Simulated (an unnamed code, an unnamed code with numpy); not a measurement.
# Zn2SeS ([001] superlattice of 1 + 1 monolayers, cell built by hand): Seebeck coefficient, 600 K against p-type doping, fitted and tested on a withheld row

The structure was built from a prototype and need not be the compound's stable phase.

System: Zn2SeS ([001] superlattice of 1 + 1 monolayers, cell built by hand), 2 Zn, 1 Se and 1 S in the cell, space group P-4m2. Cell as run: a = 3.910, b = 3.910, c = 5.524 Å, angles 90.0, 90.0, 90.0°, 4 atoms.

Method: DFT r2SCAN, scalar-relativistic, plane waves, PAW; PAW set soft_1 (unnamed code). Settings shared by all rows: cutoff 500 eV. At 300 K and 1e18 cm⁻³ the holes give a Lorenz number of 2.18e-8 V²/K², against 1.86e-8 for one parabolic band: non-parabolic or further bands raise it, and so does an edge that the interpolation resolves poorly, so the value is rough. Semilocal functionals usually give gaps that are too small, and light masses that are too light along with them. Spin–orbit coupling is left out, which can shift and split bands of the heavier elements. The cell was built by hand with ideal stacking and relaxed free-standing, without a substrate.

Boltzmann transport in rigid bands with a constant relaxation time, without phonon drag. Mean of the diagonal.

The table, with one value held back:

| p-type doping (cm⁻³) | Seebeck coefficient, 600 K (μV/K) |
| --- | --- |
| 1.000e17 | 871.8 |
| 1.000e18 | 673.5 |
| 3.000e18 | 579.0 |
| 1.000e19 | ? |
| 3.000e19 | 382.6 |
| 1.000e20 | 283.5 |
| 3.000e20 | 199.2 |
| 1.000e21 | 117.8 |

What Seebeck coefficient, 600 K should the row at p-type doping = 1.000e19 cm⁻³ hold? Fit a suitable law to the other rows.

**Law.** For a non-degenerate semiconductor the Seebeck coefficient moves by (k/e) ln 10 = 198 μV/K for each decade of carriers, a straight line in log10 n. Only rows with |S| over 200 μV/K (a picked bound, near the onset of degeneracy) and past any maximum of |S| are used. In symbols, S = c0 + c1 log10 n, with Seebeck coefficient, 600 K in μV/K.

**Fit.** Least squares on 5 rows: the means are 18.5908 for log10 n and 558.08 for the value; the sums about the means are Sxx = 5.66383 and Sxy = -1112.09. So c1 = Sxy/Sxx = -196.348 and c0 = 558.08 − c1 × 18.5908 = 4208.35.

| p-type doping (cm⁻³) | log10 n | computed | fit | computed − fit |
| --- | --- | --- | --- | --- |
| 1.000e17 | 17 | 871.8 | 870.43 | 1.37 |
| 1.000e18 | 18 | 673.5 | 674.09 | -0.59 |
| 3.000e18 | 18.477 | 579.0 | 580.43 | -1.43 |
| 3.000e19 | 19.477 | 382.6 | 384.08 | -1.48 |
| 1.000e20 | 20 | 283.5 | 281.39 | 2.11 |

The slope is -196 μV/K a decade, 99 % of the non-degenerate 198.

**Prediction.** At p-type doping = 1.000e19 cm⁻³, log10 n = 19, so the law predicts 477.74 μV/K. The computed value is 475.8 μV/K, 1.94 below the prediction (0.4 % of it). The row lies between fitted rows, so this is an interpolation. The miss is 1.3 times the rms residual of the fit, 1.48.

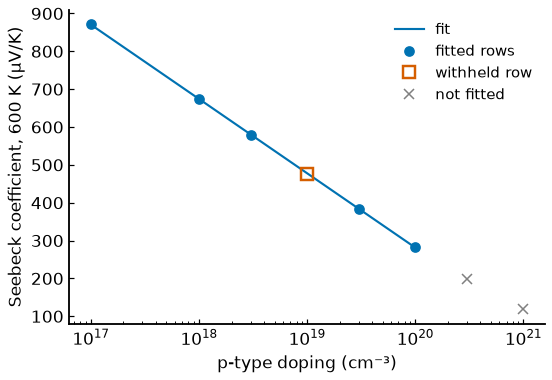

The rows, the fitted law and the withheld row.

Measured cost of this study's runs, whether or not they are used above (unnamed code, r2SCAN, Zn2SeS, 4 atoms, k-mesh 6×6×4, cutoff 500 eV), all on 4 threads of Intel Xeon at 2.50GHz (Skylake/Cascade Lake), shared host:

| run | dense mesh | runs | wall time |
| --- | --- | --- | --- |
| SCF | – | 1 | 11 s |
| cell relaxation | – | 3 | 29 to 36 s each |
| SCF, dense-mesh levels and bands, from a saved state | 14×14×10 | 1 | 45 s |
| SCF and states at listed k-points, from a saved state | – | 1 | 30 s |

Each time is that of one step. Some steps read the files of earlier runs, which need not all be listed here.

[Hosts, paths, dates, database ids (printed as entryN), source tags and the programs' standing remarks are cut or masked in the printed files.]
